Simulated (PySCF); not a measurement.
System: C3H6SSi.

```yaml
atoms:
  - { symbol: C, position_ang: [2.0365, 1.4624, -0.4805] }
  - { symbol: C, position_ang: [1.5885, 0.4130, -0.0991] }
  - { symbol: Si, position_ang: [0.8022, -1.1474, 0.5040] }
  - { symbol: S, position_ang: [-1.1361, -0.6373, 1.2921] }
  - { symbol: C, position_ang: [-1.8541, 0.2018, -0.1542] }
  - { symbol: H, position_ang: [2.4457, 2.3730, -0.8141] }
  - { symbol: H, position_ang: [1.5113, -1.7162, 1.6363] }
  - { symbol: H, position_ang: [0.6167, -2.0417, -0.6379] }
  - { symbol: H, position_ang: [-1.2229, 1.0389, -0.4373] }
  - { symbol: H, position_ang: [-1.9468, -0.5000, -0.9777] }
  - { symbol: H, position_ang: [-2.8357, 0.5563, 0.1423] }
```

Geometry: GFN2-xTB.

Theory: PBE0/def2-SVPD, SCF density, gas phase (PySCF 2.14.0).

**What will maps of the electron density and electron localisation function show?**

C–C (1.20 Å): the density is about 2.7 e/Å³ at the midpoint; the ELF peaks at about 0.85 between the atoms (a short, multiple covalent bond).
C–Si (1.85 Å): ρ is about 0.94 e/Å³ halfway; the ELF peaks at about 0.95 between the atoms (a covalent bond).
Si–S (2.15 Å): ρ at the midpoint is about 0.81 e/Å³; the ELF peaks at about 0.95 between the atoms: a covalent bond.
C–H (1.05 Å): the density is about 2.1 e/Å³ at the midpoint; the ELF climbs to about 1 towards the hydrogen, as it does in any bond to H; an ordinary covalent bond to hydrogen.

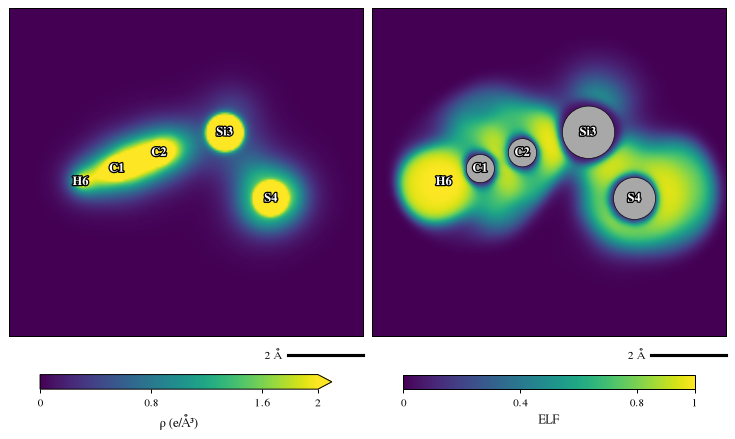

Computed electron density and electron localisation function on the plane of atoms C2, Si3 and S4, in this order. Grey discs cover the atomic cores in the ELF map. 

Run time: the TDDFT PBE0/def2-SVPD run behind this (11 atoms in its input) took 56 s of wall time on one thread of Intel Xeon at 2.5 GHz, with a peak memory of 0.63 GiB. The host was shared with other jobs, which can slow a run.
